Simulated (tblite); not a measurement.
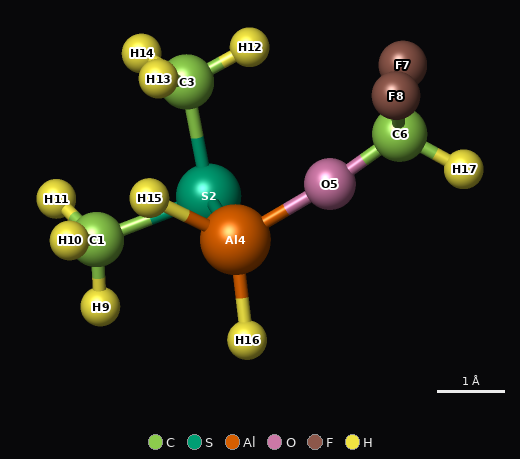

Fig. 1: The starting structure (ball-and-stick view, seen at a tilt; atoms are numbered from 1 in the order of the input). Sticks mark near contacts.

# Molecular dynamics of C₃H₉AlF₂OS (part 1 of 3)

System: C₃H₉AlF₂OS.
Method: GFN2-xTB Langevin dynamics, gas phase (tblite 0.8.0).

It belongs to a series of runs on one base structure; here: H on Al replaced by OCHF2.

## Input
```
{"job": {"kind": "md", "xc": "GFN2-xTB", "basis": "xTB", "temperature": 300, "steps": 2000, "every": 50}, "charge": 0, "multiplicity": 1}
C     -2.207368    -1.437163     0.431959
S     -0.961436    -0.848350    -0.748128
C     -1.291862     0.933560    -0.695599
Al     0.817179    -0.690990     0.957679
O      1.968581     0.165908     0.083647
C      2.802659     0.927833    -0.586374
F      2.149397     1.617447    -1.567876
F      3.346189     1.888639     0.203404
H     -2.196795    -2.521296     0.388261
H     -1.958680    -1.104274     1.437983
H     -3.181236    -1.064666     0.129600
H     -0.638976     1.398299    -1.429376
H     -1.069305     1.325311     0.298800
H     -2.330532     1.107276    -0.960109
H     -0.009866     0.121841     1.993800
H      1.119877    -2.192286     1.120470
H      3.635176     0.384942    -1.068050
```

The first line tells a small driver script what to run in tblite; the rest is the geometry in Å.

Launched with:
```bash
OMP_NUM_THREADS=1 python <driver script> task.json out
```

## The program's output
```
t/fs     T/K      E/eV
    0.0   259.0   -788.26331
   25.0   184.5   -787.78231
   50.0   263.4   -787.87355
   75.0   227.8   -787.75541
  100.0   204.7   -787.80040
  125.0   196.3   -787.72717
  150.0   212.7   -787.75358
  175.0   349.1   -787.85817
  200.0   340.6   -787.88005
  225.0   245.5   -787.51635
  250.0   228.6   -787.30173
  275.0   367.5   -787.52114
  300.0   287.4   -787.43232
  325.0   285.0   -787.49738
  350.0   334.7   -787.57158
  375.0   391.4   -787.66317
  400.0   312.8   -787.61609
  425.0   399.4   -787.66852
  450.0   261.4   -787.54980
  475.0   334.5   -787.56949
  500.0   432.0   -787.60211
  525.0   317.5   -787.34536
  550.0   356.6   -787.50534
  575.0   314.6   -787.53861
  600.0   360.6   -787.63117
  625.0   381.9   -787.62549
  650.0   290.3   -787.46776
  675.0   331.5   -787.57413
  700.0   377.2   -787.58906
  725.0   333.9   -787.45379
  750.0   324.7   -787.39248
  775.0   329.2   -787.47755
  800.0   372.7   -787.60978
  825.0   309.3   -787.43954
  850.0   314.5   -787.59760
  875.0   236.7   -787.58288
  900.0   436.2   -787.82765
  925.0   447.3   -787.88389
  950.0   224.5   -787.75910
  975.0   276.5   -787.74206
 1000.0   187.8   -787.64587
```

## Trajectory as extended XYZ (Å, eV, eV/Å), 41 frames, from step=0 to step=40
```
17
Properties=species:S:1:pos:R:3:forces:R:3 step=0 time_fs=0.0 energy=-788.26331 temperature=259.0
C    -2.2074   -1.4372    0.4320   -0.0011   0.0024   0.0017
S    -0.9614   -0.8484   -0.7481   -0.0013   0.0047   0.0010
C    -1.2919    0.9336   -0.6956    0.0057  -0.0040   0.0011
Al    0.8172   -0.6910    0.9577   -0.0009  -0.0016   0.0016
O     1.9686    0.1659    0.0836   -0.0064  -0.0013   0.0024
C     2.8027    0.9278   -0.5864    0.0005   0.0010   0.0052
F     2.1494    1.6174   -1.5679   -0.0065   0.0005  -0.0021
F     3.3462    1.8886    0.2034   -0.0014   0.0038  -0.0018
H    -2.1968   -2.5213    0.3883    0.0026   0.0012   0.0014
H    -1.9587   -1.1043    1.4380    0.0009   0.0059  -0.0030
H    -3.1812   -1.0647    0.1296    0.0005  -0.0051  -0.0027
H    -0.6390    1.3983   -1.4294   -0.0009  -0.0021   0.0005
H    -1.0693    1.3253    0.2988    0.0034   0.0022  -0.0026
H    -2.3305    1.1073   -0.9601    0.0042   0.0003   0.0020
H    -0.0099    0.1218    1.9938    0.0024  -0.0066  -0.0015
H     1.1199   -2.1923    1.1205   -0.0031   0.0007  -0.0015
H     3.6352    0.3849   -1.0680    0.0016  -0.0020  -0.0018
17
Properties=species:S:1:pos:R:3:forces:R:3 step=1 time_fs=25.0 energy=-787.78231 temperature=184.5
C    -2.2080   -1.5283    0.3934   -0.4799   1.4746   0.3996
S    -0.9331   -0.8018   -0.7221   -0.8722  -0.2527  -0.1149
C    -1.3573    0.9851   -0.6935    1.1341  -0.7552  -0.5062
Al    0.8148   -0.6638    0.9728   -0.8221   0.4622   0.8676
O     1.9572    0.0693    0.0396    1.2321   1.0226  -0.4246
C     2.7776    0.9143   -0.6110   -1.0400  -0.7102   1.5244
F     2.0462    1.5260   -1.5483   -0.0188   1.0403  -0.2251
F     3.3321    1.8145    0.2744   -0.6015  -0.1097  -0.7731
H    -2.3658   -2.5789    0.1977    0.4491  -0.0521   0.1201
H    -1.8474   -1.2661    1.4199   -0.5465  -0.6230  -0.6620
H    -3.1872   -1.0162    0.1898    0.9605  -0.3331   0.1987
H    -0.7711    1.3296   -1.5518    0.0664   0.3281   0.4046
H    -1.0146    1.3732    0.2567   -0.0063   0.3615   0.0664
H    -2.3767    1.1834   -0.9125   -0.8210  -0.1235   0.1076
H    -0.0405    0.2488    2.1446    0.4507  -0.6886  -0.7918
H     1.1569   -2.1352    0.9755   -0.0687  -0.4085   0.2684
H     3.5901    0.4397   -1.1113    0.9842  -0.6326  -0.4596
17
Properties=species:S:1:pos:R:3:forces:R:3 step=2 time_fs=50.0 energy=-787.87355 temperature=263.4
C    -2.2200   -1.4906    0.3227   -0.1279   0.3140  -0.1784
S    -0.9771   -0.7246   -0.7139    0.1985   0.2727  -0.9438
C    -1.4745    1.0210   -0.6250   -1.6145  -0.4176   0.3565
Al    0.7237   -0.6943    0.9463   -0.8594  -0.6514   1.6745
O     1.9145    0.0253    0.1068    1.5665   0.8119  -1.0299
C     2.7428    0.7948   -0.5956   -2.4690   1.0011   0.8162
F     1.9799    1.5265   -1.5011    0.2786  -0.2051   0.0407
F     3.2756    1.7526    0.1855    0.4039  -0.0922   0.0300
H    -2.3304   -2.4575   -0.1070    0.1608  -1.0537   0.2213
H    -1.9101   -1.4552    1.3552   -0.0276  -0.2479   0.2636
H    -3.1767   -1.0290    0.1697   -0.3549   0.5689   0.1007
H    -1.0107    1.6081   -1.3884    0.7724   0.1878  -0.0267
H    -1.3604    1.3721    0.4141    0.1667   0.1206  -0.5738
H    -2.5523    1.0120   -0.9104    0.5491   0.0587   0.4105
H    -0.1486    0.2195    1.9435    0.2401  -0.2600  -0.2268
H     1.0277   -2.2000    1.3260   -0.1969   0.3691  -0.2864
H     3.4689    0.2943   -1.1668    1.3138  -0.7768  -0.6481
17
Properties=species:S:1:pos:R:3:forces:R:3 step=3 time_fs=75.0 energy=-787.75541 temperature=227.8
C    -2.2561   -1.5304    0.3432    0.1722  -0.0148  -1.4665
S    -1.0711   -0.6662   -0.7522   -0.4099   0.3912  -0.0818
C    -1.5426    1.0940   -0.5013    0.1836  -0.2083   0.3542
Al    0.5786   -0.7766    1.0173    1.5903   0.4408  -1.8033
O     1.8877   -0.0061    0.1935    0.5819   1.1318  -0.9539
C     2.7162    0.7557   -0.5854   -1.4299  -0.0927   0.4314
F     2.0250    1.4910   -1.5752    0.1918  -0.6713   1.1162
F     3.3671    1.7029    0.1317   -0.3029  -0.2939  -0.0558
H    -2.2908   -2.5563   -0.0083    0.4752  -0.1844   0.4624
H    -2.0402   -1.3550    1.3652    0.3497  -0.2406   0.8495
H    -3.2117   -1.1542    0.0922   -1.0620   0.6640  -0.0887
H    -0.9901    1.6723   -1.2472    0.1543  -0.1452   0.4234
H    -1.2994    1.3692    0.5573   -0.1738   0.0076  -0.9794
H    -2.5962    1.2238   -0.7309   -0.0497  -0.1407   0.2247
H    -0.2150   -0.0318    1.9572   -0.8016   0.9009   1.3308
H     0.5555   -2.2412    0.8558    0.2410  -1.1115   0.2135
H     3.4515    0.1985   -1.1611    0.2897  -0.4329   0.0230
17
Properties=species:S:1:pos:R:3:forces:R:3 step=4 time_fs=100.0 energy=-787.80040 temperature=204.7
C    -2.2748   -1.5698    0.2559   -0.7451   0.6047   0.9937
S    -1.1819   -0.6096   -0.7652    0.0929  -0.4866  -0.8338
C    -1.5937    1.0950   -0.4285    0.4580   0.8137  -0.2191
Al    0.5297   -0.8006    0.9936    0.9157  -0.2076   0.2320
O     1.7730    0.0624    0.2355    0.2600  -0.4874  -0.0544
C     2.6603    0.6461   -0.5502    0.8527  -1.0750   0.4674
F     2.0505    1.3650   -1.4504   -1.3931   0.8997  -2.2017
F     3.3714    1.5936    0.0761    0.8296   0.2403   1.1121
H    -2.0198   -2.5878    0.0575    0.1064  -0.6050   0.2135
H    -2.1319   -1.2644    1.3054    0.1439  -0.4604  -0.1598
H    -3.3276   -1.4035    0.0373    0.0227   0.0565  -0.3511
H    -1.0895    1.5873   -1.2814   -0.2044   0.1626   0.5599
H    -1.0867    1.3400    0.5165   -0.2919   0.3430  -0.1350
H    -2.6504    1.3941   -0.4389    0.3653  -0.5621   0.0774
H    -0.0960   -0.0517    2.2052   -0.2374  -0.0003  -0.2187
H     0.8701   -2.3593    1.0992   -0.3597   0.4881  -0.1833
H     3.4214   -0.0176   -1.0948   -0.8156   0.2760   0.7009
17
Properties=species:S:1:pos:R:3:forces:R:3 step=5 time_fs=125.0 energy=-787.72717 temperature=196.3
C    -2.3288   -1.6490    0.2449   -0.2162  -0.2808   0.6932
S    -1.1816   -0.6478   -0.7378    0.1155   0.2372   0.1355
C    -1.5527    1.0990   -0.3019   -1.2854  -0.8496  -0.2678
Al    0.5343   -0.8166    1.0169   -1.4509  -0.7802   0.4739
O     1.7163    0.0529    0.2478    0.7630   0.5071  -0.1667
C     2.6042    0.6849   -0.5100    1.4596  -1.8808  -0.5029
F     1.9668    1.2993   -1.5419    0.4908   0.4273   0.5305
F     3.3942    1.5538    0.2067   -0.9665  -0.0748  -0.6311
H    -2.0006   -2.7057    0.0643   -0.5324   1.0108   0.1904
H    -2.2488   -1.4055    1.3359    0.1486  -0.2542  -0.8888
H    -3.3747   -1.4648   -0.0631    0.6520  -0.2500  -0.0410
H    -1.1674    1.6609   -1.1364    0.1570   0.2661  -0.0272
H    -1.1104    1.3783    0.6557   -0.1105  -0.0043  -0.1559
H    -2.6697    1.1426   -0.3123    0.9277   0.2621   0.2239
H    -0.4726   -0.0714    2.1246    0.7905  -0.3761  -0.4221
H     0.5076   -2.4546    0.8807    0.3163   0.8291   0.2095
H     3.3917   -0.0696   -0.9999   -1.2590   1.2113   0.6466
17
Properties=species:S:1:pos:R:3:forces:R:3 step=6 time_fs=150.0 energy=-787.75358 temperature=212.7
C    -2.3171   -1.6537    0.1972   -0.2513   0.0624   0.4070
S    -1.1193   -0.6675   -0.7294    0.5671  -0.0967   0.1091
C    -1.5233    1.0168   -0.1779   -1.0393  -0.8461  -0.0642
Al    0.4957   -0.7950    1.0313    0.5261   0.6172   0.9079
O     1.7424    0.0686    0.3012   -0.1472  -0.3113  -0.5569
C     2.6235    0.6359   -0.4820    0.1818  -0.5245  -0.8761
F     1.9740    1.3467   -1.5341    0.7789  -0.6475   1.0479
F     3.3045    1.5507    0.2274    0.3132   0.2659  -0.4366
H    -2.0770   -2.6796   -0.0574   -0.1501  -0.0919   0.1023
H    -2.3292   -1.5156    1.2907    0.4766   0.0206  -0.3955
H    -3.2968   -1.3776   -0.1636   -0.3205  -0.1509  -0.2067
H    -1.2518    1.6476   -1.0043    0.3162   0.4707   0.0574
H    -1.1141    1.2834    0.8147   -0.0693  -0.0738  -0.5481
H    -2.6121    0.8887   -0.1821    0.0761   0.8304   0.3971
H    -0.1041   -0.0918    2.3381   -0.1074  -0.1265  -0.5664
H     0.7981   -2.2585    1.0774   -0.0388  -0.6926  -0.0843
H     3.3803   -0.1092   -0.9947   -1.1119   1.2948   0.7062
17
Properties=species:S:1:pos:R:3:forces:R:3 step=7 time_fs=175.0 energy=-787.85817 temperature=349.1
C    -2.3286   -1.6437    0.1825    0.2774   0.6859  -0.1885
S    -1.1146   -0.6644   -0.7376   -0.5420   0.2278  -0.4443
C    -1.6502    0.9989   -0.1745    0.8309   0.0228  -1.0765
Al    0.5620   -0.8056    1.0757    0.9238  -1.0117  -1.1986
O     1.7702    0.0498    0.2889   -0.0644  -0.5732   0.1909
C     2.6097    0.6441   -0.5123    0.3039   0.3935  -0.0338
F     1.9355    1.3407   -1.4533   -0.2994  -0.0155  -0.7807
F     3.2532    1.6529    0.1415    0.5400  -0.3121   0.1256
H    -2.1134   -2.6646    0.0348    0.0883  -1.0718  -0.3802
H    -2.1729   -1.4177    1.2020    0.0739   0.1919   1.3029
H    -3.3275   -1.3767   -0.0888   -0.4636   0.0329  -0.4063
H    -1.1733    1.7129   -0.8862   -0.4300  -0.4582   0.5765
H    -1.1552    1.0411    0.7863   -0.3641   0.7292   0.3856
H    -2.7313    1.1276   -0.1697    0.2947  -0.2029   0.0475
H    -0.2369   -0.0634    2.0346   -0.6644   0.5092   1.2474
H     0.8133   -2.3538    1.0115   -0.1370   0.2625   0.1475
H     3.3474   -0.0319   -1.0376   -0.3683   0.5897   0.4852
17
Properties=species:S:1:pos:R:3:forces:R:3 step=8 time_fs=200.0 energy=-787.88005 temperature=340.6
C    -2.3219   -1.6300    0.2188    0.2141   0.3655  -0.2774
S    -1.1564   -0.5947   -0.7813   -0.6246   0.2072   0.6764
C    -1.8000    1.0881   -0.2990    0.5542  -0.9936  -0.7436
Al    0.6166   -0.8426    1.0989    0.0841  -0.3216   0.0263
O     1.8917    0.0182    0.3525   -1.1486  -0.1535   0.6117
C     2.5653    0.7221   -0.4910    1.7254   0.4073  -0.7700
F     1.8297    1.2612   -1.5058   -0.4177   0.4016   0.4661
F     3.2739    1.7906    0.0877   -0.9615  -0.7554  -0.3547
H    -2.0410   -2.6570   -0.0233   -0.3375   0.2213   0.1036
H    -2.1823   -1.4304    1.2795    0.2055  -0.0645   0.0117
H    -3.3573   -1.3757   -0.0383    0.4022  -0.2715  -0.1888
H    -1.2149    1.8060   -0.8621   -0.0841   0.0449   0.0097
H    -1.5918    1.1292    0.7393    0.0780   0.4535   1.0045
H    -2.8556    1.1543   -0.5098   -0.0891  -0.0210  -0.1404
H    -0.0305   -0.2180    2.4070    0.0129  -0.0129  -0.5503
H     0.7178   -2.4410    0.9961    0.0116   0.6158  -0.0611
H     3.3241    0.1411   -1.0447    0.3752  -0.1230   0.1763
17
Properties=species:S:1:pos:R:3:forces:R:3 step=9 time_fs=225.0 energy=-787.51635 temperature=245.5
C    -2.2202   -1.6256    0.2292   -0.3274   0.2348   1.5542
S    -1.2142   -0.5249   -0.7372    1.8230  -0.5489   0.2014
C    -1.8496    1.1062   -0.3956   -0.8150   0.2176   0.8472
Al    0.6936   -0.8234    1.0961   -1.0749   1.6177   0.1314
O     1.9410    0.1235    0.4267   -1.6880  -2.1528   1.9307
C     2.5969    0.7063   -0.4723   -0.5573   1.8289  -1.7302
F     1.7221    1.1864   -1.4641   -0.0129  -0.0703  -0.0815
F     3.1305    1.8390   -0.0183    0.8612   0.7884   0.2837
H    -1.8675   -2.6116   -0.0687   -0.5261   0.0248   0.1681
H    -2.0559   -1.4599    1.3388    0.1431  -0.2645  -1.0425
H    -3.2764   -1.4054    0.0623    0.1375  -0.4442  -0.3115
H    -1.1177    1.7912   -0.8053   -0.2550   0.1514  -0.1454
H    -2.0874    1.3776    0.6646    0.5706  -0.5526  -0.7007
H    -2.7841    1.0195   -0.9356   -0.2145   0.9324  -0.1988
H    -0.3499   -0.0298    2.1538    0.7380  -0.5220  -0.5291
H     0.8988   -2.2997    1.0277    0.0643  -0.5801   0.0090
H     3.3056    0.1449   -1.0342    1.1334  -0.6606  -0.3861
17
Properties=species:S:1:pos:R:3:forces:R:3 step=10 time_fs=250.0 energy=-787.30173 temperature=228.6
C    -2.1728   -1.6492    0.3013   -0.4022   1.7611   0.2090
S    -1.1297   -0.5030   -0.6971   -0.4786   0.7119   0.4443
C    -1.9838    1.2123   -0.4159    0.2202  -1.2307   1.4237
Al    0.6826   -0.8268    1.0739    0.7566   0.4593  -0.1194
O     2.0021    0.1082    0.4166   -2.3555  -2.2754   3.4361
C     2.5628    0.7710   -0.4560   -0.0384   2.3023  -2.7366
F     1.6021    1.1058   -1.4549    0.1242   0.5787   0.1474
F     3.1172    1.9631   -0.0973   -0.3911  -0.0192   0.2948
H    -1.9108   -2.6348    0.0347    0.3057  -0.8998  -0.1389
H    -2.1060   -1.4479    1.3814    0.3523  -0.1768  -0.3622
H    -3.1790   -1.4079   -0.0064   -0.3726  -0.2476  -0.1021
H    -1.1569    1.9376   -0.4062   -0.6447  -0.2524  -0.7251
H    -2.3734    1.2155    0.6310    0.2740  -0.2145  -0.6888
H    -2.8545    1.3050   -1.0867    1.0520   0.1307   0.0588
H    -0.2055   -0.1723    2.1137   -0.2061   0.2994   0.2871
H     1.1073   -2.3046    1.3270   -0.1619   0.1409  -0.3861
H     3.2706    0.2747   -1.0396    1.9661  -1.0678  -1.0419
17
Properties=species:S:1:pos:R:3:forces:R:3 step=11 time_fs=275.0 energy=-787.52114 temperature=367.5
C    -2.1885   -1.5678    0.1873    0.5194  -0.1243  -0.7743
S    -1.0505   -0.4269   -0.6517    0.5570  -1.3227  -0.6468
C    -1.8859    1.0720   -0.3526   -0.0824   1.6894   1.6214
Al    0.6674   -0.7703    1.0974    0.8013  -0.8135  -1.3896
O     2.0075    0.0767    0.4154   -1.5852  -1.3774   2.2384
C     2.4827    0.7654   -0.5251    2.2376   0.3115  -2.3929
F     1.5673    1.1159   -1.4348   -1.4261   0.6941  -0.7763
F     3.0277    1.9606   -0.1539    0.0721  -0.1172   0.3111
H    -1.7212   -2.5280   -0.0199   -0.4418  -0.1371   0.1524
H    -2.1671   -1.3487    1.2295   -0.0475   0.0101   0.7729
H    -3.1875   -1.4729   -0.2184    0.0245  -0.1257  -0.1181
H    -1.1300    1.8607   -0.1360   -0.5748  -0.2191  -0.8853
H    -2.3879    0.9805    0.5985   -0.2711  -0.1458   0.5723
H    -2.6757    1.2973   -1.0487    0.3268   0.2819  -0.6525
H    -0.1621   -0.2402    2.1981   -0.3995   0.4290   0.7666
H     0.7247   -2.3439    0.6643    0.0954   0.6584   0.3677
H     3.2270    0.2260   -1.1954    0.1944   0.3084   0.8330
17
Properties=species:S:1:pos:R:3:forces:R:3 step=12 time_fs=300.0 energy=-787.43232 temperature=287.4
C    -2.1667   -1.5807    0.0965    0.0196   0.0884  -0.4719
S    -0.9252   -0.4618   -0.6163   -1.7246   1.3959  -0.4714
C    -1.9221    1.1559   -0.2431    1.3222  -0.9742  -0.0956
Al    0.5979   -0.7617    1.1066    0.1997  -0.0537   1.2162
O     1.8742    0.0933    0.3872   -0.9436  -0.6226   1.2321
C     2.4102    0.7746   -0.5431    1.8901  -0.6370  -2.4204
F     1.4749    1.1815   -1.4947    0.4103   0.1224   0.4035
F     3.0161    1.8983   -0.1161   -0.0963   0.2341  -0.0207
H    -1.7887   -2.6183    0.0135   -0.3804   0.7250   0.2394
H    -2.1956   -1.1701    1.0977   -0.4633  -0.7701   0.3826
H    -3.1229   -1.4320   -0.4438    0.6167  -0.2776   0.3766
H    -1.1835    1.9392   -0.2316    0.1190   0.2473  -0.4786
H    -2.4176    1.2012    0.6982   -0.0580  -0.6255   0.9116
H    -2.6784    1.2399   -0.9823   -0.1682   0.1623  -0.8821
H    -0.2587   -0.3419    2.4311    0.3565   0.0708  -0.7184
H     0.8561   -2.2532    0.8591    0.0334  -0.2307  -0.0313
H     3.2216    0.1487   -1.1572   -1.1331   1.1454   0.8285
```

The tblite run behind this (17 atoms in its input) took 47 s of wall time on one thread (processor not recorded).
